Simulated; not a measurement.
# F3HOTi: molecular dynamics

The plan is to follow the molecule's vibrations and see whether its bonds hold. The start is relaxed first. Runs: 100 steps of 0.25 fs at constant energy, with velocities drawn for 200 K; 100 steps of 0.5 fs under a Nosé-Hoover thermostat at 700 K; 100 steps of 1 fs at constant energy, with velocities drawn for 3000 K.

Program: an electronic-structure code. Level of theory: RHF/def2-SVP. These are calculated values, not measurements.

## Step 1: Starting point

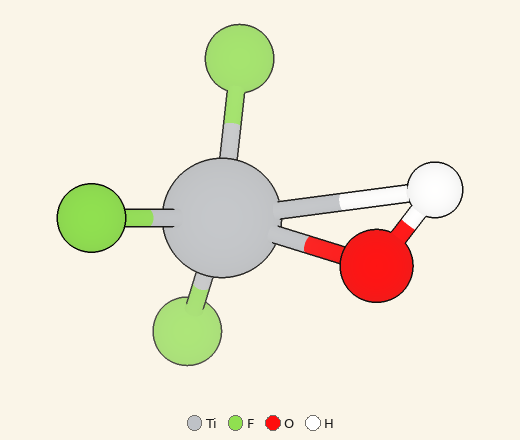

Start, viewed from a chosen angle; titanium light grey, fluorine green, oxygen red, hydrogen white.

Structure file:

```xyz
6

Ti    0.0000    0.0000    0.0000
F     0.0000    0.0000    1.8300
F     1.7257    0.0000   -0.6094
F    -0.8619    1.4933   -0.6094
O    -0.9043   -1.5667   -0.6394
H    -1.3590   -2.0324    0.1330
```

## Step 2: Relaxing the start

The input, input.yaml:

```yaml
crystal:
  periodic: [false, false, false]
  atoms:
    - { symbol: Ti, position_ang: [0.0, 0.0, 0.0] }
    - { symbol: F, position_ang: [0.0, 0.0, 1.83] }
    - { symbol: F, position_ang: [1.7257, 0.0, -0.6094] }
    - { symbol: F, position_ang: [-0.8619, 1.4933, -0.6094] }
    - { symbol: O, position_ang: [-0.9043, -1.5667, -0.6394] }
    - { symbol: H, position_ang: [-1.359, -2.0324, 0.133] }
basis:
  gaussian: { orbitals: def2-SVP }
hamiltonian:
  xc: hf
relax:
  f_tol: 0.02
  max_steps: 40
output:
  orbitals: {}
```

Run with:

```bash
$ dft run input.yaml --threads 1 --pin off --max-ram 2048MiB --backend cpu --events-out ev --progress --plain --runs-dir out
```

Standard output, shortened:

```text
Warning: RAYON_NUM_THREADS=1 ignored (pool sized by the plan → 1); use --threads N
[...]
Functional definition: HF
[...]
1009 factors; integrals over basis functions are off by at most 1.7e-4 eV
[...]
mean field -33251.05005946 eV, -1221.9535513139 hartree, gradient 2.6e-5 eV, S^2 0.000000; 0 other end points of the search recorded, 0 dependent functions left out
[...]
reference -33251.05005946 eV, -1221.9535513139 hartree; 29, 29 occupied and 63, 63 virtual orbitals, 1009 factors
relax step   1: F+E_penalty+E_count = -33251.05005946 eV  Δ(F+E_penalty+E_count) = +0.000e0 eV  max|allowed force component| = 4.013e0 eV/Å  Δτ_max = 0.0000 Å  (45 SCF iters, accepted)
[...]
relax step   3: F+E_penalty+E_count = -33252.15216494 eV  Δ(F+E_penalty+E_count) = -6.057e-2 eV  max|allowed force component| = 4.338e-1 eV/Å  Δτ_max = 0.0405 Å  (40 SCF iters, accepted)
[...]
relax step   5: F+E_penalty+E_count = -33252.16894936 eV  Δ(F+E_penalty+E_count) = +2.516e-2 eV  max|allowed force component| = 2.007e0 eV/Å  Δτ_max = 0.1943 Å  (41 SCF iters, rejected (line search))
[...]
relax step   7: F+E_penalty+E_count = -33252.25013152 eV  Δ(F+E_penalty+E_count) = -2.202e-2 eV  max|allowed force component| = 1.141e-1 eV/Å  Δτ_max = 0.0999 Å  (39 SCF iters, accepted)
[...]
relax step   9: F+E_penalty+E_count = -33252.26497277 eV  Δ(F+E_penalty+E_count) = -1.719e-3 eV  max|allowed force component| = 1.546e-2 eV/Å  Δτ_max = 0.0619 Å  (40 SCF iters, accepted)
[...]
relax step  10: F+E_penalty+E_count = -33252.26226868 eV  Δ(F+E_penalty+E_count) = +2.704e-3 eV  max|allowed force component| = 4.817e-1 eV/Å  Δτ_max = 0.0616 Å  (40 SCF iters, rejected (line search))
[...]
relax step  11: F+E_penalty+E_count = -33252.26507445 eV  Δ(F+E_penalty+E_count) = -1.017e-4 eV  max|allowed force component| = 1.226e-2 eV/Å  Δτ_max = 0.0101 Å  (41 SCF iters, accepted)
1009 factors; integrals over basis functions are off by at most 2.2e-4 eV
mean field -33252.26507445 eV, -1221.9982022912 hartree, gradient 1.7e-5 eV, S^2 0.000000; 1 other end points of the search recorded, 0 dependent functions left out
[...]
reference -33252.26507445 eV, -1221.9982022912 hartree; 29, 29 occupied and 63, 63 virtual orbitals, 1009 factors
Total energy: -33252.26507445 eV, -1221.9982022912 hartree
Atom 0 at    -0.009062     0.010241     0.090670 Å, force     0.000078    -0.005528    -0.009101 eV/Å
Atom 1 at     0.154789     0.250948     1.796985 Å, force    -0.001678    -0.003297    -0.000065 eV/Å
Atom 2 at     1.572024    -0.085663    -0.607565 Å, force     0.000271     0.000059     0.001166 eV/Å
Atom 3 at    -0.828974     1.378513    -0.581541 Å, force    -0.001577     0.000450    -0.000084 eV/Å
Atom 4 at    -0.893262    -1.435573    -0.231195 Å, force     0.001223     0.008415     0.012265 eV/Å
Atom 5 at    -1.395015    -2.224265    -0.362553 Å, force     0.001684    -0.000099    -0.004181 eV/Å
Dipole moment:    -0.344080    -0.548512    -0.101719 e Å
```

Run time: 26 s. Hardware: 1 thread of Arm Neoverse V1, shared host; peak memory 0.19 GiB.

Relaxation path:

| step | energy from step 1 (eV) | largest force component (eV/Å) |
| --- | --- | --- |
| 1 | 0.0000 | 4.0131 |
| 2 | -1.0415 | 1.3635 |
| 3 | -1.1021 | 0.4338 |
| 4 | -1.1441 | 0.3547 |
| 5x | -1.1189 | 2.0075 |
| 6 | -1.1781 | 0.2299 |
| 7 | -1.2001 | 0.1141 |
| 8 | -1.2132 | 0.0503 |
| 9 | -1.2149 | 0.0155 |
| 10x | -1.2122 | 0.4817 |
| 11 | -1.2150 | 0.0123 |

Step 1 is the start. 2 steps were tried and not accepted (5, 10; marked x where the table lists them).

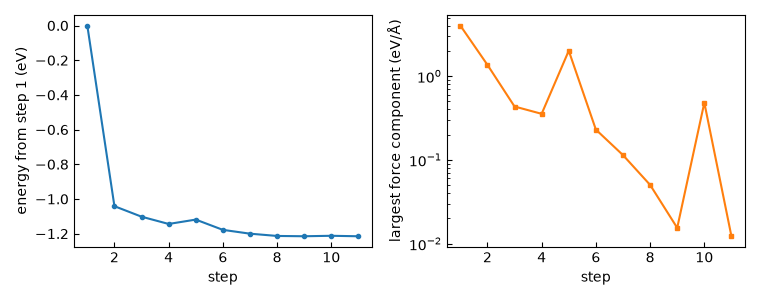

Energy and largest force along the relaxation.

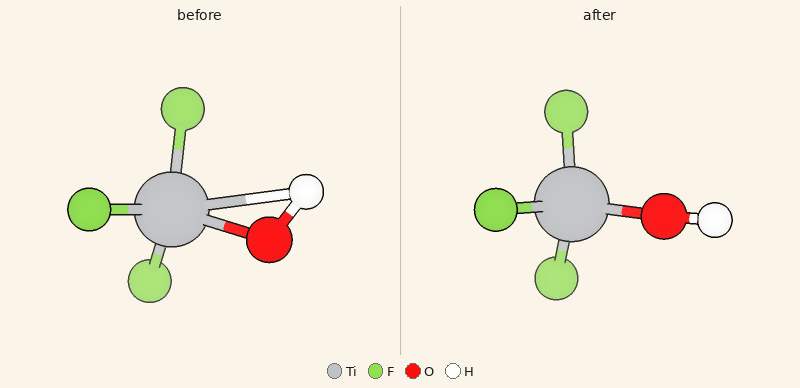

Before and after, at one scale.

After: Bond lengths: Ti1–F2 1.731 Å, Ti1–F3 1.731 Å, Ti1–F4 1.731 Å, Ti1–O5 1.725 Å, O5–H6 0.944 Å. Angles: F2–Ti1–F3 108.6°, F2–Ti1–F4 108.5°, F2–Ti1–O5 110.4°, F3–Ti1–F4 108.6°, F3–Ti1–O5 110.3°, F4–Ti1–O5 110.3°, Ti1–O5–H6 177.1°.

## Step 3: Run 1

100 steps of 0.25 fs at constant energy, with velocities drawn for 200 K, from the relaxed start.

The input, input.yaml:

```yaml
crystal:
  periodic: [false, false, false]
  atoms:
    - { symbol: Ti, position_ang: [-0.009062, 0.010241, 0.09067] }
    - { symbol: F, position_ang: [0.154789, 0.250948, 1.796985] }
    - { symbol: F, position_ang: [1.572024, -0.085663, -0.607565] }
    - { symbol: F, position_ang: [-0.828974, 1.378513, -0.581541] }
    - { symbol: O, position_ang: [-0.893262, -1.435573, -0.231195] }
    - { symbol: H, position_ang: [-1.395015, -2.224265, -0.362553] }
basis:
  gaussian: { orbitals: def2-SVP }
hamiltonian:
  xc: hf
md:
  timestep: 0.25
  n_steps: 100
  ensemble: nve
  temperature: 200.0
  initial_velocities: maxwell_boltzmann
  seed: 697838
```

Run with:

```bash
$ dft run input.yaml --threads 1 --pin off --max-ram 2048MiB --backend cpu --events-out ev --progress --plain --runs-dir out
```

Standard output, shortened:

```text
Warning: RAYON_NUM_THREADS=1 ignored (pool sized by the plan → 1); use --threads N
[...]
[... 1 set-up line as earlier in the session ...]
[...]
1006 factors; integrals over basis functions are off by at most 3.6e-4 eV
[...]
mean field -33252.26506826 eV, -1221.9982020637 hartree, gradient 8.0e-5 eV, S^2 0.000000; 0 other end points of the search recorded, 0 dependent functions left out
[...]
reference -33252.26506826 eV, -1221.9982020637 hartree; 29, 29 occupied and 63, 63 virtual orbitals, 1006 factors
md step     0: t =     0.00 fs  T =   200.0 K  F+E_penalty+E_count = -33252.26506826 eV  E_kin = 0.103408 eV  conserved = -33252.16166026 eV  (38 SCF iters)
[...]
md step    12: t =     3.00 fs  T =   160.4 K  F+E_penalty+E_count = -33252.24451118 eV  E_kin = 0.082951 eV  conserved = -33252.16156034 eV  (43 SCF iters)
[...]
md step    24: t =     6.00 fs  T =   101.6 K  F+E_penalty+E_count = -33252.21402627 eV  E_kin = 0.052551 eV  conserved = -33252.16147552 eV  (43 SCF iters)
[...]
md step    36: t =     9.00 fs  T =    78.8 K  F+E_penalty+E_count = -33252.20230844 eV  E_kin = 0.040768 eV  conserved = -33252.16154072 eV  (43 SCF iters)
[...]
md step    48: t =    12.00 fs  T =    99.7 K  F+E_penalty+E_count = -33252.21316700 eV  E_kin = 0.051523 eV  conserved = -33252.16164372 eV  (42 SCF iters)
md step    49: t =    12.25 fs  T =    99.7 K  F+E_penalty+E_count = -33252.21317291 eV  E_kin = 0.051535 eV  conserved = -33252.16163788 eV  (66 SCF iters)
```

## Step 4: The log goes on: dynamics from the start

Output, continued, shortened:

```text
md step    50: t =    12.50 fs  T =    97.6 K  F+E_penalty+E_count = -33252.21207619 eV  E_kin = 0.050457 eV  conserved = -33252.16161886 eV  (41 SCF iters)
[...]
md step    62: t =    15.50 fs  T =   132.9 K  F+E_penalty+E_count = -33252.23036827 eV  E_kin = 0.068720 eV  conserved = -33252.16164873 eV  (42 SCF iters)
[...]
md step    74: t =    18.50 fs  T =   131.0 K  F+E_penalty+E_count = -33252.22924983 eV  E_kin = 0.067713 eV  conserved = -33252.16153690 eV  (42 SCF iters)
[...]
md step    86: t =    21.50 fs  T =   110.8 K  F+E_penalty+E_count = -33252.21878460 eV  E_kin = 0.057293 eV  conserved = -33252.16149184 eV  (42 SCF iters)
[...]
md step    98: t =    24.50 fs  T =    84.5 K  F+E_penalty+E_count = -33252.20528236 eV  E_kin = 0.043705 eV  conserved = -33252.16157772 eV  (42 SCF iters)
[...]
md step    99: t =    24.75 fs  T =    74.3 K  F+E_penalty+E_count = -33252.19995544 eV  E_kin = 0.038408 eV  conserved = -33252.16154767 eV  (42 SCF iters)
[...]
md step   100: t =    25.00 fs  T =    64.6 K  F+E_penalty+E_count = -33252.19490441 eV  E_kin = 0.033383 eV  conserved = -33252.16152095 eV  (67 SCF iters)
Total energy: -33252.19490441 eV, -1221.9956235898 hartree
Atom 0 at    -0.007828     0.010161     0.108291 Å, force    -0.418975     0.283894     1.198941 eV/Å
Atom 1 at     0.185356     0.265139     1.850308 Å, force    -0.194944    -0.171554    -0.996054 eV/Å
Atom 2 at     1.529746    -0.083471    -0.614600 Å, force     0.939015    -0.041903    -0.352400 eV/Å
Atom 3 at    -0.826851     1.340515    -0.621271 Å, force    -0.115591     0.252496     0.040312 eV/Å
Atom 4 at    -0.873901    -1.421690    -0.281613 Å, force    -1.112259    -1.057726    -0.185541 eV/Å
Atom 5 at    -1.580193    -2.033422    -0.522705 Å, force     0.902753     0.734794     0.294741 eV/Å
Dipole moment:    -0.424132    -0.475456    -0.155884 e Å
```

Run time: 3.4 min. Hardware: 1 thread of Arm Neoverse V1, shared host; peak memory 0.18 GiB.

## Step 5: Frames and traces

One step in 8; energies are changes from step 0:

| time (fs) | T (K) | potential energy change (meV/atom) | total energy change (meV/atom) |
| --- | --- | --- | --- |
| 0.0 | 200 | 0.0 | 0.00 |
| 2.0 | 157 | 3.7 | 0.03 |
| 4.0 | 164 | 3.1 | 0.00 |
| 6.0 | 102 | 8.5 | 0.03 |
| 8.0 | 106 | 8.1 | 0.00 |
| 10.0 | 62 | 11.9 | 0.03 |
| 12.0 | 100 | 8.7 | 0.00 |
| 14.0 | 87 | 9.8 | 0.03 |
| 16.0 | 138 | 5.4 | 0.00 |
| 18.0 | 122 | 6.8 | 0.03 |
| 20.0 | 152 | 4.1 | 0.00 |
| 22.0 | 106 | 8.1 | 0.03 |
| 24.0 | 103 | 8.4 | 0.00 |
| 25.0 | 65 | 11.7 | 0.02 |

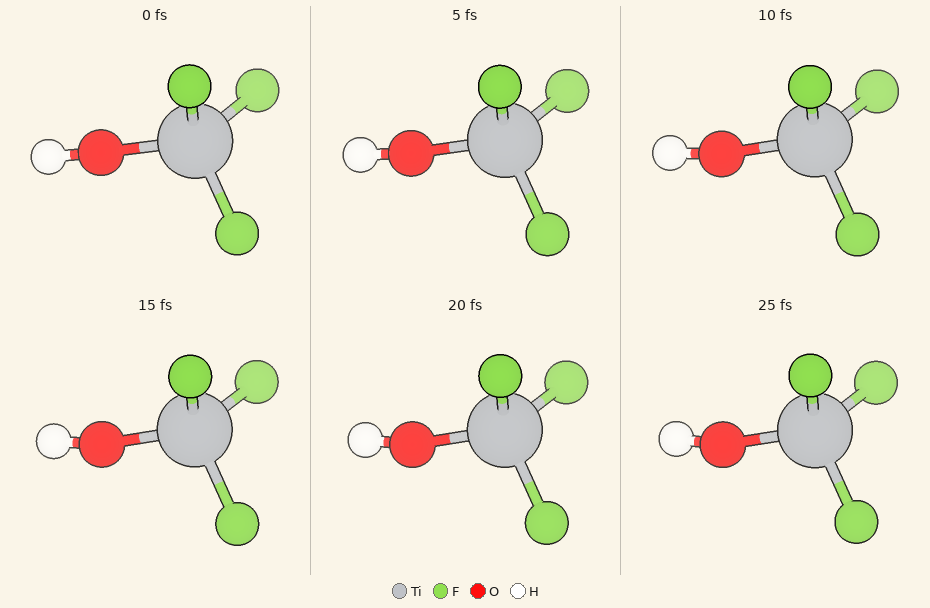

The system at six times, viewed from a chosen angle. Sticks join atoms within a bonding distance in each frame.

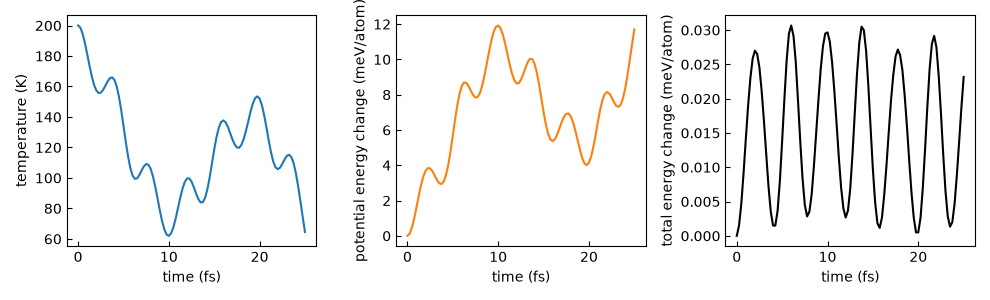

Time series of the run, each on its own scale.

## Step 6: Frames from the trajectory

Positions (Å) and forces (eV/Å):

```xyz
6
time_fs=3.0 T=160 dE=0.0206
Ti   -0.013    0.012    0.102    0.353   -0.165   -0.985
F     0.159    0.251    1.792    0.018    0.068    0.529
F     1.577   -0.086   -0.615   -0.443    0.039    0.248
F    -0.830    1.375   -0.590    0.029   -0.055    0.100
O    -0.891   -1.436   -0.241   -0.559   -0.748   -0.046
H    -1.433   -2.218   -0.383    0.602    0.861    0.153
6
time_fs=6.2 T=99 dE=0.0522
Ti   -0.016    0.013    0.113    0.600   -0.316   -1.827
F     0.163    0.252    1.790    0.032    0.125    0.941
F     1.581   -0.087   -0.622   -0.810    0.073    0.465
F    -0.830    1.371   -0.598    0.074   -0.130    0.209
O    -0.890   -1.438   -0.252    0.957    1.387    0.444
H    -1.441   -2.163   -0.398   -0.853   -1.139   -0.232
6
time_fs=9.5 T=66 dE=0.0693
Ti   -0.017    0.013    0.120    0.746   -0.333   -2.184
F     0.167    0.253    1.793    0.029    0.145    1.113
F     1.581   -0.087   -0.626   -0.926    0.087    0.553
F    -0.830    1.367   -0.605    0.072   -0.125    0.257
O    -0.886   -1.436   -0.261   -0.771   -0.780    0.039
H    -1.494   -2.169   -0.424    0.850    1.006    0.222
6
time_fs=12.5 T=98 dE=0.0530
Ti   -0.018    0.013    0.122    0.750   -0.286   -2.001
F     0.171    0.255    1.800   -0.007    0.110    0.888
F     1.576   -0.087   -0.627   -0.884    0.086    0.548
F    -0.830    1.362   -0.610    0.073   -0.122    0.280
O    -0.884   -1.435   -0.268    0.451    0.673    0.402
H    -1.496   -2.121   -0.437   -0.384   -0.460   -0.116
6
time_fs=15.5 T=133 dE=0.0347
Ti   -0.017    0.013    0.121    0.651   -0.150   -1.388
F     0.175    0.258    1.812   -0.060    0.042    0.444
F     1.567   -0.087   -0.626   -0.636    0.068    0.429
F    -0.829    1.357   -0.614    0.042   -0.062    0.252
O    -0.881   -1.432   -0.273    0.167    0.307    0.323
H    -1.519   -2.097   -0.457   -0.164   -0.205   -0.060
6
time_fs=18.8 T=137 dE=0.0326
Ti   -0.014    0.012    0.117    0.395    0.039   -0.453
F     0.179    0.261    1.827   -0.122   -0.044   -0.132
F     1.554   -0.086   -0.623   -0.167    0.034    0.195
F    -0.828    1.351   -0.618   -0.015    0.046    0.182
O    -0.877   -1.427   -0.277   -0.836   -0.763   -0.003
H    -1.551   -2.083   -0.480    0.744    0.688    0.211
6
time_fs=22.0 T=106 dE=0.0489
Ti   -0.011    0.011    0.112   -0.021    0.178    0.493
F     0.183    0.263    1.841   -0.172   -0.126   -0.686
F     1.540   -0.085   -0.618    0.391   -0.006   -0.083
F    -0.827    1.345   -0.620   -0.057    0.136    0.116
O    -0.877   -1.425   -0.281    0.889    0.810    0.507
H    -1.540   -2.031   -0.493   -1.031   -0.992   -0.347
6
time_fs=25.0 T=65 dE=0.0702
Ti   -0.008    0.010    0.108   -0.419    0.284    1.199
F     0.185    0.265    1.850   -0.195   -0.172   -0.996
F     1.530   -0.084   -0.615    0.939   -0.042   -0.352
F    -0.827    1.341   -0.621   -0.116    0.253    0.040
O    -0.874   -1.422   -0.282   -1.112   -1.058   -0.185
H    -1.580   -2.033   -0.523    0.903    0.735    0.295
```

On run 1: The temperature starts at 200 K and averages 116 K in the second half, where it ranges from 65 to 154 K; a mean near half the start is what vibrations about a minimum give, since they share energy equally between motion and strain. The total energy strays from its start by at most 0.03 meV/atom, 0.3 % of the mean kinetic energy, which is good for a step of 0.25 fs. The bonding pattern survives the run.

## Step 7: Run 2

100 steps of 0.5 fs under a Nosé-Hoover thermostat at 700 K, starting from the last frame of an earlier run, with new velocities.

The input, input.yaml:

```yaml
crystal:
  periodic: [false, false, false]
  atoms:
    - { symbol: Ti, position_ang: [-0.007828, 0.010161, 0.108291] }
    - { symbol: F, position_ang: [0.185356, 0.265139, 1.850308] }
    - { symbol: F, position_ang: [1.529746, -0.083471, -0.6146] }
    - { symbol: F, position_ang: [-0.826851, 1.340515, -0.621271] }
    - { symbol: O, position_ang: [-0.873901, -1.42169, -0.281613] }
    - { symbol: H, position_ang: [-1.580193, -2.033422, -0.522705] }
basis:
  gaussian: { orbitals: def2-SVP }
hamiltonian:
  xc: hf
md:
  timestep: 0.5
  n_steps: 100
  ensemble: nvt_nose_hoover
  temperature: 700.0
  initial_velocities: maxwell_boltzmann
  seed: 85516
  nose_hoover: { tau: 300.0, chain_length: 5 }
```

Run with:

```bash
$ dft run input.yaml --threads 1 --pin off --max-ram 2048MiB --backend cpu --events-out ev --progress --plain --runs-dir out
```

Standard output, shortened:

```text
Warning: RAYON_NUM_THREADS=1 ignored (pool sized by the plan → 1); use --threads N
[...]
[... 1 set-up line as earlier in the session ...]
[...]
1008 factors; integrals over basis functions are off by at most 1.7e-4 eV
[...]
mean field -33252.19490625 eV, -1221.9956236574 hartree, gradient 7.8e-5 eV, S^2 0.000000; 0 other end points of the search recorded, 0 dependent functions left out
[...]
reference -33252.19490625 eV, -1221.9956236574 hartree; 29, 29 occupied and 63, 63 virtual orbitals, 1008 factors
md step     0: t =     0.00 fs  T =   700.0 K  F+E_penalty+E_count = -33252.19490625 eV  E_kin = 0.361928 eV  conserved = -33251.83297825 eV  (39 SCF iters)
[...]
md step    12: t =     6.00 fs  T =   515.3 K  F+E_penalty+E_count = -33252.09951600 eV  E_kin = 0.266452 eV  conserved = -33251.83306929 eV  (43 SCF iters)
[...]
md step    24: t =    12.00 fs  T =   365.8 K  F+E_penalty+E_count = -33252.02192152 eV  E_kin = 0.189109 eV  conserved = -33251.83286363 eV  (43 SCF iters)
[...]
md step    36: t =    18.00 fs  T =   395.6 K  F+E_penalty+E_count = -33252.03754051 eV  E_kin = 0.204529 eV  conserved = -33251.83317730 eV  (43 SCF iters)
[...]
md step    48: t =    24.00 fs  T =   306.6 K  F+E_penalty+E_count = -33251.99106161 eV  E_kin = 0.158503 eV  conserved = -33251.83290107 eV  (43 SCF iters)
md step    49: t =    24.50 fs  T =   302.8 K  F+E_penalty+E_count = -33251.98919763 eV  E_kin = 0.156541 eV  conserved = -33251.83301448 eV  (43 SCF iters)
```

## Step 8: The output, continued: dynamics from the last frame of an earlier run

Output, continued, shortened:

```text
md step    50: t =    25.00 fs  T =   299.1 K  F+E_penalty+E_count = -33251.98741866 eV  E_kin = 0.154666 eV  conserved = -33251.83312630 eV  (66 SCF iters)
[...]
md step    62: t =    31.00 fs  T =   286.0 K  F+E_penalty+E_count = -33251.98009892 eV  E_kin = 0.147878 eV  conserved = -33251.83280298 eV  (42 SCF iters)
[...]
md step    74: t =    37.00 fs  T =   510.7 K  F+E_penalty+E_count = -33252.09637366 eV  E_kin = 0.264074 eV  conserved = -33251.83328123 eV  (41 SCF iters)
[...]
md step    86: t =    43.00 fs  T =   520.1 K  F+E_penalty+E_count = -33252.10015903 eV  E_kin = 0.268907 eV  conserved = -33251.83282495 eV  (41 SCF iters)
[...]
md step    98: t =    49.00 fs  T =   510.7 K  F+E_penalty+E_count = -33252.09504813 eV  E_kin = 0.264048 eV  conserved = -33251.83318854 eV  (42 SCF iters)
[...]
md step    99: t =    49.50 fs  T =   517.3 K  F+E_penalty+E_count = -33252.09842188 eV  E_kin = 0.267477 eV  conserved = -33251.83318868 eV  (42 SCF iters)
[...]
md step   100: t =    50.00 fs  T =   518.8 K  F+E_penalty+E_count = -33252.09901763 eV  E_kin = 0.268242 eV  conserved = -33251.83307602 eV  (67 SCF iters)
Total energy: -33252.09901763 eV, -1221.9920998158 hartree
Atom 0 at    -0.025145     0.009595     0.059040 Å, force     1.452623     1.741429     1.398270 eV/Å
Atom 1 at     0.208295     0.299230     1.803253 Å, force    -0.379714    -0.463574    -1.588177 eV/Å
Atom 2 at     1.630691    -0.173853    -0.546050 Å, force    -1.363596     0.264130     0.181432 eV/Å
Atom 3 at    -0.924664     1.410832    -0.522597 Å, force     0.674513    -0.910234     0.108499 eV/Å
Atom 4 at    -0.889326    -1.418425    -0.278101 Å, force    -0.265464    -0.226822    -0.029116 eV/Å
Atom 5 at    -1.004429    -2.322718    -0.504556 Å, force    -0.118362    -0.404930    -0.070909 eV/Å
Dipole moment:    -0.253080    -0.662979    -0.282265 e Å
```

It took 3.5 min on 1 thread of Arm Neoverse V1, shared host; peak memory 0.18 GiB.

[end of part 1 of 2]
